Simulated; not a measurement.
# Mn2S3: one candidate structure

Aim: relax Mn2S3 from this start, A-type sesquioxide type (P-3m1, No. 164), and see where it ends.

Method: DFT PBE, scalar-relativistic, plane waves, PAW.

## (1) The structure to begin with

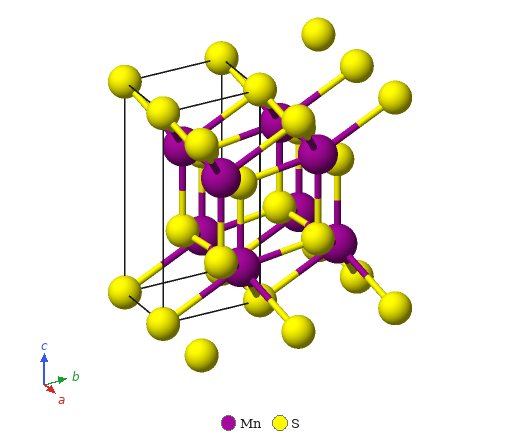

Start, viewed slightly off an axis; manganese purple, sulfur yellow. 2×2×1 cells are drawn. Atoms on the faces are drawn again on the opposite ones.

Structure file:

```
CELL_PARAMETERS angstrom
4.04639 0.00000 0.00000
-2.02319 3.50428 0.00000
0.00000 0.00000 6.29552
ATOMIC_POSITIONS crystal
Mn 0.33333 0.66667 0.24500
Mn 0.66667 0.33333 0.75500
S 0.00000 0.00000 0.00000
S 0.33333 0.66667 0.64500
S 0.66667 0.33333 0.35500
```

## (2) A first look at the start

Input file input.yaml:

```yaml
crystal:
  lattice:
    - [4.0463894493, 0.0, 0.0]
    - [-2.0231947246, 3.5042760567, 0.0]
    - [0.0, 0.0, 6.2955247016]
  atoms:
    - { symbol: Mn, position: [0.3333333333, 0.6666666667, 0.245], spin: 4.0 }
    - { symbol: Mn, position: [0.6666666667, 0.3333333333, 0.755], spin: 4.0 }
    - { symbol: S, position: [0.0, 0.0, 0.0] }
    - { symbol: S, position: [0.3333333333, 0.6666666667, 0.645] }
    - { symbol: S, position: [0.6666666667, 0.3333333333, 0.355] }
basis:
  ecutwfc: 420
kpoints:
  mp_grid: { grid: [6, 6, 4] }
hamiltonian:
  xc: pbe
scf:
  occupations: { method: gaussian, width: 0.1 }
  lower_state_search: "off"
output:
  forces: true
  stress: true
  eigenvalues: true
  populations: true
magnetization:
  spin_polarized: true
```

Launch:

```bash
$ dft run input.yaml --threads 1 --pin off --max-ram 2560MiB --backend cpu --events-out ev --progress --plain --runs-dir out
```

The program printed, shortened:

```text
Warning: RAYON_NUM_THREADS=1 ignored (pool sized by the plan → 1); use --threads N
[...]
Pseudopotentials: kind: paw
Pseudopotential: Mn, paw, valence charge 15, recommended cutoff 420 eV (normal), Mn.paw
Pseudopotential: S, paw, valence charge 6, recommended cutoff 420 eV (normal), S.paw
Functional definition: PBE
[...]
Crystal: 5 atoms, lattice volume = 89.268 Å³
Basis set: ecut = 420 eV, 1773 PW (Γ), exchange–correlation on 60×60×90 points (8 copies of the dense FFT grid, shifted against one another)
Bands: 34, of which v1, the nominal top of the filled ones, is band 24 counted from 1 (23 counted from 0)
Symmetry: 12 space group operations
Space group: P-3m1 (ITA 164), of the structure as read, at distance tolerance 4.5e-5 Å
[...]
  atom   1  Mn    -0.00000000     0.00000000    -0.09473416
  atom   2  Mn    -0.00000000    -0.00000000     0.09473416
  atom   3  S      0.00000000    -0.00000000     0.00000000
  atom   4  S      0.00000000    -0.00000000     0.23644966
  atom   5  S     -0.00000000     0.00000000    -0.23644966
[...]
--- Stress (GPa, compression-positive) ---
       -2.736769       0.000000       0.000000
       -0.000000      -2.736769      -0.000000
        0.000000      -0.000000       2.454229
  P = ⅓ Tr σ = -1.0064 GPa (-10.064 kbar)
--- Band table (eV; the first three rows and the last of 48) ---
[...]
--- Löwdin populations: 5 sites ---
  site symbol       q [e]    m [muB]
     0     Mn     14.0036     4.0787
     1     Mn     14.0036     4.0787
     2      S      6.6642    -0.1567
     3      S      6.4904    -0.0612
     4      S      6.4904    -0.0612
  spilling = 0.007243 (of n_electrons = 48.000000)
```

Run time: 10 s. Hardware: 1 thread of Arm Neoverse V2, shared host; peak memory 0.41 GiB.

Site by site:

| atom | moment in the atom's sphere (μB) | Löwdin electrons |
| --- | --- | --- |
| Mn1 | 3.76 | 14.00 |
| Mn2 | 3.76 | 14.00 |
| S3 | -0.13 | 6.66 |
| S4 | -0.09 | 6.49 |
| S5 | -0.09 | 6.49 |

The Löwdin counts miss 0.35 of the 48 electrons, which the atomic orbitals do not span, so they are no charges.

From the probe: pressure -1.0 GPa, largest force 0.24 eV/Å, gap on this mesh none (metal). By this gap the next run takes a mesh of 12×12×6.

(Part 1 of 4 ends here.)
